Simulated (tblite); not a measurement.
## Geometry relaxation, with input and output: CH8O3SSi2

System: CH8O3SSi2, SMILES CO[Si](O)(O)S[SiH3].
Method: GFN2-xTB geometry optimisation, gas phase (tblite 0.8.0).

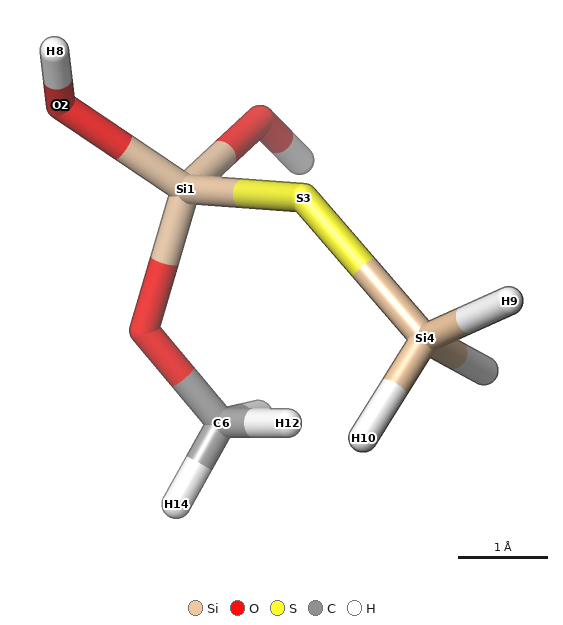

**Figure 1.** The starting structure (stick view, seen at a tilt; atoms are numbered from 1 in the order of the input).

Input file:
```
{"job": {"kind": "relax", "xc": "GFN2-xTB", "basis": "xTB"}, "charge": 0, "multiplicity": 1}
Si     1.305857    -0.764968    -0.153922
O      1.866741    -0.559907    -1.812036
S      2.076301     0.828816     1.068836
Si     1.144733     1.614411     2.843112
O     -0.429520    -0.758263    -0.099017
C     -1.193774    -0.745517     1.068303
O      1.917229    -2.302559     0.483968
H      2.609302    -0.011331    -2.102960
H      2.076704     2.367815     3.572651
H      0.034422     2.420048     2.486146
H      0.688415     0.538241     3.647233
H     -0.777399    -0.088741     1.745327
H     -1.237877    -1.694307     1.482842
H     -2.178771    -0.429929     0.853503
H      1.432383    -2.905904     1.084182
```

The first line tells a small driver script what to run in tblite; the rest is the geometry in Å.

Run on 1 CPU thread, shared host.

Run as:
```bash
OMP_NUM_THREADS=1 python <driver script> task.json out
```

What the program printed:
```
step      E/eV     max force
  0    -687.27114    2.993
  1    -687.80793    2.013
  2    -688.17176    1.316
  3    -688.23478    0.939
  4    -688.38260    1.075
  5    -688.43948    0.714
  6    -688.47632    0.511
  7    -688.49386    0.475
  8    -688.50872    0.296
  9    -688.51558    0.217
 10    -688.52336    0.261
 11    -688.53149    0.304
 12    -688.53960    0.292
 13    -688.54662    0.254
 14    -688.55379    0.208
 15    -688.56138    0.249
 16    -688.56960    0.315
 17    -688.57681    0.244
 18    -688.58164    0.211
 19    -688.58556    0.161
 20    -688.59003    0.217
 21    -688.59506    0.203
 22    -688.59986    0.181
 23    -688.60354    0.151
 24    -688.60673    0.162
 25    -688.61025    0.217
 26    -688.61391    0.198
 27    -688.61733    0.174
 28    -688.62022    0.153
 29    -688.62270    0.144
 30    -688.62503    0.137
 31    -688.62709    0.115
 32    -688.62871    0.134
 33    -688.63028    0.120
 34    -688.63220    0.144
 35    -688.63437    0.145
 36    -688.63688    0.147
 37    -688.63989    0.133
 38    -688.64349    0.174
 39    -688.64776    0.213
 40    -688.64901    0.635
 41    -688.65623    0.232
 42    -688.66079    0.256
 43    -688.66562    0.586
 44    -688.67146    0.221
 45    -688.67672    0.175
 46    -688.68293    0.366
 47    -688.68628    0.240
 48    -688.69029    0.181
 49    -688.69475    0.259
 50    -688.69749    0.121
 51    -688.69916    0.069
 52    -688.70003    0.070
 53    -688.70077    0.077
 54    -688.70203    0.085
 55    -688.70362    0.105
 56    -688.70557    0.122
 57    -688.70766    0.129
 58    -688.70979    0.118
 59    -688.71168    0.142
 60    -688.71307    0.121
 61    -688.71402    0.177
 62    -688.71565    0.107
 63    -688.71846    0.227
 64    -688.72152    0.296
 65    -688.72421    0.247
 66    -688.72616    0.156
 67    -688.72745    0.181
 68    -688.72879    0.121
 69    -688.72991    0.128
 70    -688.73140    0.160
 71    -688.73269    0.117
 72    -688.73432    0.088
 73    -688.73565    0.077
 74    -688.73642    0.082
 75    -688.73716    0.146
 76    -688.73793    0.170
 77    -688.73906    0.111
 78    -688.74070    0.093
 79    -688.74148    0.087
 80    -688.74299    0.122
 81    -688.74441    0.137
 82    -688.74647    0.148
 83    -688.74901    0.138
 84    -688.75191    0.260
 85    -688.74975    0.560
 86    -688.75648    0.296
 87    -688.75850    0.203
 88    -688.76171    0.228
 89    -688.76507    0.297
 90    -688.76750    0.340
 91    -688.77062    0.226
 92    -688.77211    0.648
 93    -688.77694    0.271
 94    -688.78118    0.166
 95    -688.77650    1.119
 96    -688.78937    0.178
 97    -688.79300    0.155
 98    -688.78227    1.104
 99    -688.79685    0.129
100    -688.79896    0.171
101    -688.79239    1.039
102    -688.80494    0.185
103    -688.80793    0.210
104    -688.79683    1.168
105    -688.81606    0.138
106    -688.82001    0.247
107    -688.79528    1.415
108    -688.82715    0.172
109    -688.83061    0.246
110    -688.82275    1.003
111    -688.83707    0.208
112    -688.83973    0.274
113    -688.84131    0.734
114    -688.84733    0.280
115    -688.85037    0.238
116    -688.85909    0.493
117    -688.86387    0.200
118    -688.86677    0.162
119    -688.86793    0.428
120    -688.87120    0.135
121    -688.87284    0.089
122    -688.87457    0.081
123    -688.87512    0.057
124    -688.87623    0.057
125    -688.87670    0.068
126    -688.87757    0.077
127    -688.87829    0.088
128    -688.87891    0.096
129    -688.87931    0.089
130    -688.87974    0.084
131    -688.88027    0.062
132    -688.88105    0.063
133    -688.88218    0.073
134    -688.88305    0.079
135    -688.88382    0.058
136    -688.88440    0.050
137    -688.88499    0.067
138    -688.88561    0.087
139    -688.88628    0.093
140    -688.88694    0.094
141    -688.88770    0.116
142    -688.88856    0.105
143    -688.88944    0.094
144    -688.89021    0.078
145    -688.89080    0.061
146    -688.89125    0.043
147    -688.89174    0.061
148    -688.89208    0.056
149    -688.89236    0.043
150    -688.89257    0.031
151    -688.89276    0.031
152    -688.89293    0.024
153    -688.89305    0.024
154    -688.89317    0.027
155    -688.89328    0.028
156    -688.89339    0.025
157    -688.89349    0.021
158    -688.89357    0.017
159    -688.89364    0.022
160    -688.89375    0.036
161    -688.89390    0.052
162    -688.89411    0.060
163    -688.89437    0.051
164    -688.89467    0.046
165    -688.89499    0.050
166    -688.89535    0.074
167    -688.89589    0.099
168    -688.89656    0.071
169    -688.89704    0.046
170    -688.89714    0.101
171    -688.89760    0.039
172    -688.89781    0.034
173    -688.89813    0.038
174    -688.89833    0.032
175    -688.89855    0.028
176    -688.89870    0.033
177    -688.89888    0.038
178    -688.89909    0.043
179    -688.89942    0.044
180    -688.89979    0.041
181    -688.90011    0.052
182    -688.90038    0.049
183    -688.90070    0.043
184    -688.90101    0.047
185    -688.90131    0.039
186    -688.90153    0.038
187    -688.90175    0.042
188    -688.90193    0.031
189    -688.90206    0.023
190    -688.90216    0.019
191    -688.90224    0.022
192    -688.90233    0.018
193    -688.90241    0.018
194    -688.90248    0.023
195    -688.90255    0.029
196    -688.90262    0.034
197    -688.90273    0.029
198    -688.90288    0.035
199    -688.90303    0.035
200    -688.90314    0.029
201    -688.90314    0.029
202    -688.90489    0.057
203    -688.90512    0.016
204    -688.90528    0.034
205    -688.90539    0.020
206    -688.90544    0.010
207    -688.90546    0.008
208    -688.90547    0.005
```

Trajectory as extended XYZ (Å, eV, eV/Å), 7 of the 27 frames kept, from step=0 to step=208:
```
15
Properties=species:S:1:pos:R:3:forces:R:3 step=0 energy=-687.27114
Si    1.3059   -0.7650   -0.1539   -0.4820  -1.9060  -1.1480
O     1.8667   -0.5599   -1.8120   -1.0190  -0.3820   2.7880
S     2.0763    0.8288    1.0688    0.5920   0.2470  -0.2350
Si    1.1447    1.6144    2.8431   -0.2430  -0.7150  -0.7620
O    -0.4295   -0.7583   -0.0990    2.4690  -0.0360  -0.9410
C    -1.1938   -0.7455    1.0683    0.3550   0.0600  -1.5790
O     1.9172   -2.3026    0.4840   -1.1310   1.8090  -0.6420
H     2.6093   -0.0113   -2.1030   -0.5390  -0.3060   0.7320
H     2.0767    2.3678    3.5727    1.0280   0.6080   0.3810
H     0.0344    2.4200    2.4861   -0.7430   0.5410  -0.3610
H     0.6884    0.5382    3.6472   -0.2830  -0.8140   0.5280
H    -0.7774   -0.0887    1.7453    0.8780   1.5460   1.7220
H    -1.2379   -1.6943    1.4828   -0.0550  -2.0450   0.8840
H    -2.1788   -0.4299    0.8535   -1.1230   0.4210  -0.5870
H     1.4324   -2.9059    1.0842    0.2950   0.9740  -0.7780
15
Properties=species:S:1:pos:R:3:forces:R:3 step=32 energy=-688.62871
Si    1.3140   -0.6724    0.0137    0.0380  -0.0170   0.0010
O     1.6337   -0.5152   -1.5529    0.0030   0.0250  -0.0160
S     2.4275    0.8678    1.0373    0.0480   0.0430  -0.0040
Si    1.2523    1.4774    2.7013   -0.0030  -0.0010  -0.0010
O    -0.2889   -0.5178    0.0692   -0.0300   0.0770  -0.1060
C    -1.2673   -0.7443    1.0357    0.0210  -0.0270  -0.0050
O     1.9002   -2.1019    0.5094   -0.0860  -0.0620  -0.0040
H     2.4345   -0.0676   -1.8131   -0.0280  -0.0240  -0.0230
H     2.1433    2.3514    3.4425   -0.0110  -0.0150  -0.0110
H     0.0603    2.1629    2.2160   -0.0340   0.0310   0.0270
H     0.8611    0.2976    3.4727    0.0030  -0.0040   0.0490
H    -1.1220   -0.0870    1.8962   -0.0180  -0.0140   0.0380
H    -1.2603   -1.7840    1.3722    0.0350  -0.0370   0.0220
H    -2.2375   -0.5309    0.5832    0.0410   0.0170  -0.0240
H     1.4839   -2.6282    1.1846    0.0210   0.0060   0.0560
15
Properties=species:S:1:pos:R:3:forces:R:3 step=72 energy=-688.73432
Si    1.2134   -0.5549    0.0518    0.0230  -0.0160   0.0020
O     1.4985   -0.4200   -1.5264   -0.0310  -0.0210  -0.0020
S     2.5510    0.7386    1.1404   -0.0110   0.0260   0.0140
Si    1.3427    1.4625    2.7455    0.0190  -0.0500  -0.0700
O    -0.3304   -0.1171    0.2084    0.0220  -0.0340   0.0290
C    -1.3339   -0.7889    0.9230    0.0010   0.0370   0.0140
O     1.4639   -2.0772    0.5719   -0.0290   0.0010   0.0680
H     2.3916   -0.4241   -1.8586    0.0190   0.0210  -0.0040
H     2.2532    2.3563    3.4310    0.0160   0.0630   0.0310
H     0.1558    2.1020    2.2047   -0.0350   0.0600  -0.0010
H     0.9551    0.3420    3.6010   -0.0080  -0.0490   0.0130
H    -1.4269   -0.3562    1.9218    0.0050   0.0020   0.0450
H    -1.1097   -1.8520    1.0100   -0.0090  -0.0080  -0.0120
H    -2.2747   -0.6555    0.3902    0.0060  -0.0010  -0.0530
H     1.9850   -2.2478    1.3534    0.0120  -0.0300  -0.0730
15
Properties=species:S:1:pos:R:3:forces:R:3 step=104 energy=-688.79683
Si    1.2676   -0.6469    0.2569   -0.0540   0.0270   0.0260
O     1.5369   -0.7444   -1.3446    0.6780   0.5300  -0.2640
S     2.5782    0.8265    1.0743    0.0370   0.0720   0.0540
Si    1.3482    1.5457    2.6743   -0.0350   0.0100   0.0660
O    -0.1852   -0.1132    0.7020   -0.2280  -0.0500   0.0000
C    -1.4092   -0.7858    0.8973   -0.0130   0.0870  -0.0350
O     1.4724   -2.1035    0.9471    1.0310  -0.4760  -0.2720
H     2.2122   -0.1641   -1.7484   -0.7670  -0.5580   0.3870
H     2.2829    2.3344    3.4691   -0.0310   0.0040  -0.0960
H     0.2482    2.3266    2.1173    0.0920  -0.0080   0.0390
H     0.8577    0.4181    3.4598    0.0070   0.0030  -0.0340
H    -1.7974   -0.5058    1.8835    0.1140  -0.0920  -0.1170
H    -1.2855   -1.8654    0.8322    0.0600   0.0170   0.0800
H    -2.1293   -0.4697    0.1375    0.1140   0.0420  -0.0280
H     2.3373   -2.5446    0.8098   -1.0050   0.3920   0.1950
15
Properties=species:S:1:pos:R:3:forces:R:3 step=136 energy=-688.88440
Si    1.3147   -0.6517    0.3702   -0.0120  -0.0280  -0.0170
O     1.5616   -0.8352   -1.2251    0.0060  -0.0020   0.0020
S     2.6263    0.8217    1.1726   -0.0140  -0.0090   0.0130
Si    1.3802    1.6108    2.7333   -0.0110  -0.0130  -0.0220
O    -0.1360   -0.1004    0.8302    0.0180  -0.0160  -0.0070
C    -1.3500   -0.8116    0.7996    0.0350   0.0140   0.0240
O     1.4784   -2.1378    0.9942    0.0360  -0.0270   0.0170
H     1.7508   -0.0903   -1.7879   -0.0040   0.0490  -0.0030
H     2.3137    2.4259    3.4959    0.0290   0.0090  -0.0230
H     0.3238    2.4117    2.1325   -0.0070   0.0120   0.0010
H     0.8564    0.5164    3.5358   -0.0080  -0.0200   0.0170
H    -1.8887   -0.5861    1.7207   -0.0250   0.0070  -0.0330
H    -1.1647   -1.8826    0.7384   -0.0420  -0.0010  -0.0010
H    -1.9380   -0.4913   -0.0628    0.0140  -0.0110   0.0170
H     2.2061   -2.6916    0.7207   -0.0140   0.0360   0.0160
15
Properties=species:S:1:pos:R:3:forces:R:3 step=176 energy=-688.89870
Si    1.3205   -0.7057    0.4107   -0.0030   0.0100   0.0040
O     1.4308   -0.7499   -1.2110    0.0310   0.0030   0.0080
S     2.6515    0.7369    1.2341    0.0000  -0.0190  -0.0100
Si    1.3862    1.5977    2.7401    0.0030   0.0020  -0.0030
O    -0.0963   -0.1990    1.0095    0.0000   0.0130  -0.0150
C    -1.3479   -0.8001    0.7974   -0.0100  -0.0170  -0.0070
O     1.5531   -2.2248    0.9201   -0.0040   0.0080  -0.0080
H     1.6313    0.0362   -1.7127   -0.0150   0.0020   0.0180
H     2.3212    2.4992    3.3990    0.0020  -0.0080   0.0100
H     0.3049    2.3388    2.1058    0.0020  -0.0020  -0.0040
H     0.9054    0.5559    3.6349    0.0060   0.0040  -0.0060
H    -2.0496   -0.3608    1.5051   -0.0010   0.0170   0.0080
H    -1.2866   -1.8758    0.9574   -0.0050  -0.0150   0.0100
H    -1.6860   -0.6110   -0.2231   -0.0060  -0.0110  -0.0050
H     2.2965   -2.7299    0.6008    0.0010   0.0120   0.0020
15
Properties=species:S:1:pos:R:3:forces:R:3 step=208 energy=-688.90547
Si    1.2960   -0.6578    0.3673   -0.0010   0.0010   0.0000
O     1.4494   -0.7229   -1.2493    0.0000  -0.0010   0.0000
S     2.6306    0.7854    1.1852    0.0020  -0.0010  -0.0020
Si    1.4272    1.5538    2.7861    0.0000   0.0020   0.0010
O    -0.1354   -0.1447    0.9230   -0.0020  -0.0010   0.0000
C    -1.3657   -0.8101    0.7868    0.0040   0.0000   0.0010
O     1.5286   -2.1673    0.9036   -0.0010   0.0000   0.0010
H     1.5879    0.0733   -1.7557    0.0000   0.0010  -0.0010
H     2.3878    2.3971    3.4830    0.0010   0.0000   0.0010
H     0.3301    2.3351    2.2331   -0.0020   0.0010  -0.0010
H     0.9631    0.4550    3.6199    0.0000  -0.0020   0.0010
H    -2.1204   -0.2076    1.2908   -0.0030   0.0030   0.0020
H    -1.3126   -1.7981    1.2442    0.0010  -0.0030   0.0010
H    -1.6245   -0.9220   -0.2672    0.0000   0.0000  -0.0040
H     2.2926   -2.6613    0.6173    0.0020  -0.0010  -0.0010
```

Key numbers:

| quantity | value |
| --- | --- |
| outcome | converged |
| total energy | −688.9055 eV |
| wall time | 6.7 s |
| peak memory | 0.18 GiB |

Hardware: one thread of Intel Xeon 6975P-C. The machine was shared with other jobs.
